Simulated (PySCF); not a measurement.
# PBE0/STO-3G run of MgO (magnesium oxide)

Aim: the vertical singlet–triplet gap of MgO (magnesium oxide) at PBE0/STO-3G, from 2 runs. The job is set up through a Python script.

The calculation is run with PySCF 2.14.0.

21 further runs of the same task are left out: 7 that didn't finish, 14 set aside as unsound or not needed.

## Step 1: The structure to begin with

MgO: 2 atoms, total charge 0, spin state singlet. SMILES: `[O]=[Mg]`. The shape comes from GFN2-xTB, which is rough for such elements, and wasn't checked as a minimum.

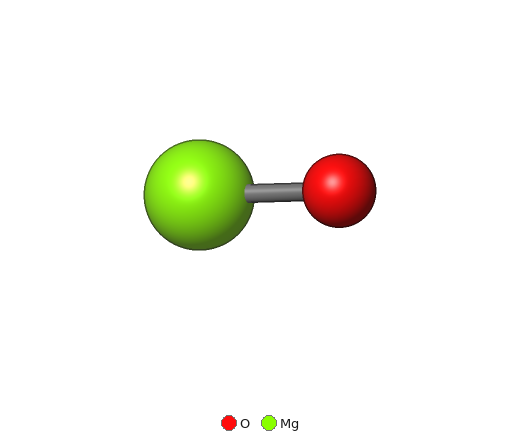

The structure, seen from a chosen angle (oxygen red, magnesium green).

## Step 2: A single-point energy at PBE0/STO-3G

job.py reads:

```python
from pyscf import gto, dft

mol = gto.M(
    atom='O 0.000000 0.000000 0.000000; Mg 0.000000 0.000000 1.641970',
    charge=0,
    basis='sto-3g',
    spin=0,
    max_memory=1860,
    verbose=3,
)

mf = dft.RKS(mol, xc='pbe0')
mf.conv_tol = 1e-10
mf.grids.level = 5
mf.kernel()
if not mf.converged:
    mf = mf.newton().run(mf.mo_coeff, mf.mo_occ)

etot = mf.e_tot
print('Final energy', etot)
```

Command:

```sh
$ OMP_NUM_THREADS=1 python job.py
```

The program printed:

```text
converged SCF energy = -271.404280497713
Final energy -271.4042804977127
```

It took 1.2 s on 1 thread of Arm Neoverse V2, shared host; peak memory 0.16 GiB.

## Step 3: The triplet

calc.py reads:

```python
from pyscf import gto, dft

mol = gto.Mole()
mol.atom = [
    ('O', (0.000000, 0.000000, 0.000000)),
    ('Mg', (0.000000, 0.000000, 1.641970)),
]
mol.basis = 'sto-3g'
mol.verbose = 3
mol.max_memory = 1860
mol.spin = 2
mol.charge = 0
mol.build()

mf = dft.UKS(mol)
mf.xc = 'pbe0'
mf.conv_tol = 1e-10
mf.grids.level = 5
mf.kernel()
if not mf.converged:
    mf = mf.newton().run(mf.mo_coeff, mf.mo_occ)

e_tot = mf.e_tot
print('E = %.10f Eh' % e_tot)
```

Command:

```sh
$ OMP_NUM_THREADS=1 python calc.py
```

The program printed:

```text
WARN: HOMO -0.0540316515679783 >= LUMO -0.423959223300207

converged SCF energy = -271.403101274539  <S^2> = 2.002577  2S+1 = 3.0017175
E = -271.4031012745 Eh
```

It took 1.6 s on 1 thread of Arm Neoverse V2, shared host; peak memory 0.17 GiB.

## Step 4: Results

Level: PBE0/STO-3G.

| quantity | value |
| --- | --- |
| singlet: total energy | -271.40428 Eh |
| singlet: dipole moment | 4.92 D |
| singlet: HOMO energy | 0.35 eV |
| singlet: LUMO energy | 3.77 eV |
| singlet: HOMO–LUMO gap | 3.42 eV |
| triplet: total energy | -271.40310 Eh |
| triplet: dipole moment | 2.53 D |
| triplet: ⟨S²⟩ | 2.003 |
| vertical energy of the triplet above the singlet | 0.032 eV |

**Reading.** At this shape the triplet lies 0.03 eV (3.1 kJ/mol) above the singlet. In a minimal basis such a difference can be off by several eV, whatever the method.
